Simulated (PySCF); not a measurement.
**CH13Cl2FSi6: density, localisation and related maps**

Input

```
{"job": {"xc": "PBE0", "basis": "6-31G*", "kind": "nmr", "pop": true}, "charge": 0, "multiplicity": 1}
C     -0.709035     2.090766    -2.456106
Si    -0.437409     0.725933    -1.149141
F      0.015320     1.596358     0.175087
Si     1.455433    -0.590018    -1.540365
Si     2.184913    -1.569748     0.451151
Si     2.994604    -0.188012     2.138032
Cl     0.507136    -2.533981     1.188553
Si    -2.448294    -0.210153    -0.413031
Si    -2.824875    -0.296394     1.883519
Cl    -2.494253    -2.116093    -1.193998
H      0.206427     2.649297    -2.630062
H     -1.029969     1.678282    -3.407297
H     -1.465829     2.799651    -2.130223
H      2.574967     0.181080    -2.114061
H      1.137707    -1.564792    -2.596975
H      3.106909    -2.692414     0.199509
H      4.102787     0.609297     1.603353
H      1.971251     0.736145     2.626258
H      3.518660    -0.897675     3.310687
H     -3.589901     0.431972    -1.098108
H     -3.406822     0.969024     2.341049
H     -1.573027    -0.485814     2.617789
H     -3.742200    -1.362992     2.296910
```

Run with:

```sh
OMP_NUM_THREADS=1 python ens_run.py task.json out
```

Geometry: GFN2-xTB.

Method: PySCF 2.14.0, PBE0/6-31G*, SCF density, gas phase, non-relativistic.

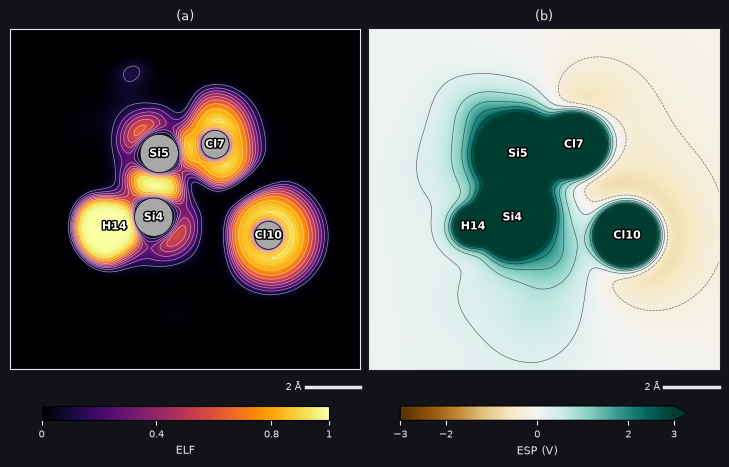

Figure 1. (a) electron localisation function; (b) molecular electrostatic potential on the plane of atoms Si5, Si4 and H14. Grey discs cover the atomic cores in the ELF map.

Read the bonding off the picture.

The plane passes through Si, Cl and H nuclei. Si–Cl (2.07 Å): the ELF peaks at about 0.90 between the atoms (a polar covalent bond). Si–Si (2.34 Å): the ELF peaks at about 1 between the atoms, as expected for localised, covalent bonding. Si–H (1.48 Å): the ELF climbs to about 1 towards the hydrogen, as it does in any bond to H. The ELF also peaks beside Cl10 and Cl7, away from the bonds: lone-pair regions. In this plane, outside the dense part of the molecule, the potential is most negative (−0.8 V) near Cl10.

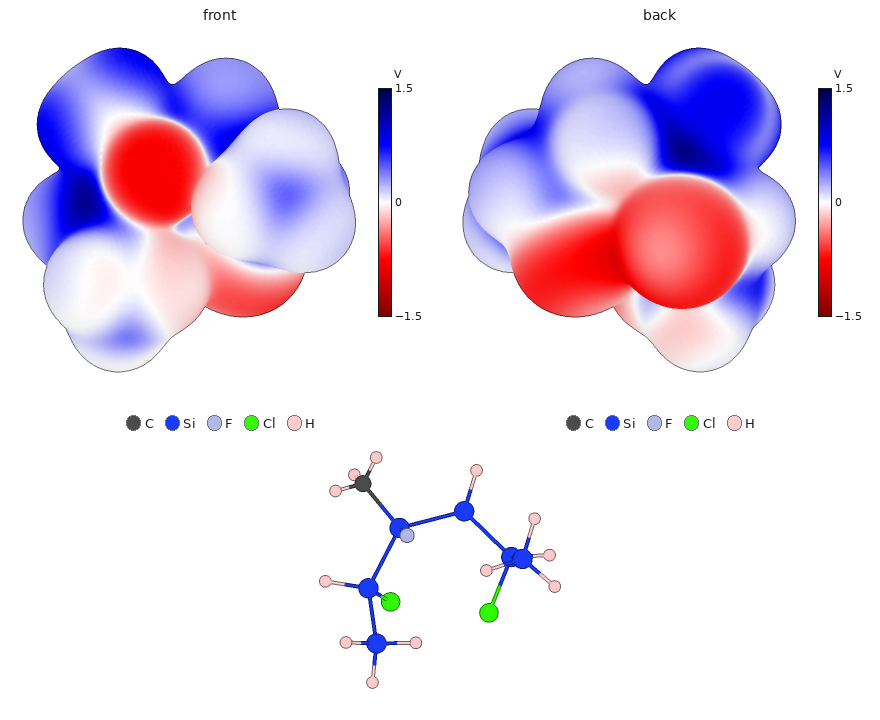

Figure 2. The electrostatic potential painted on the density surface at 0.001 e/bohr³, seen from the front and from behind; red is negative and blue positive. The bare structure is drawn below in the same view.

Describe the electrostatic potential map.

The most negative region (about −0.9 V) lies over Cl7 and Cl10, the most positive (about +1.2 V) over Si2, Si5 and Si8.

How polar is the molecule by this calculation?

Its dipole moment is 2.80 D.

The PBE0/6-31G* NMR shielding run behind this (23 atoms in its input) took 2.6 min on one thread of Intel Xeon Platinum 8259CL, with a peak memory of 1 GiB. The host was shared, so the time is rough.
